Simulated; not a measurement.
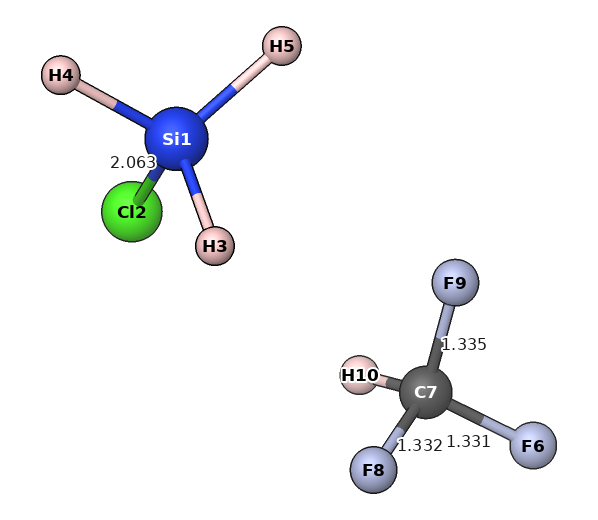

Bond lengths are marked in Å; every bond is drawn as one stick. Computed geometry: PBE0-D4/def2-TZVP optimisation.

Which of the marked bonds are single, double, triple or aromatic?

Si1–Cl2 single; F6–C7 single; C7–F8 single; C7–F9 single.

Write the SMILES.

FC(F)F.[SiH3]Cl

Timing: the PBE0-D4/def2-TZVP relaxation behind this (10 atoms in its input) took 29 s on one NVIDIA H100 GPU, with 2 threads (processor not recorded). The GPU was shared, so the time is rough. The program was a development build.
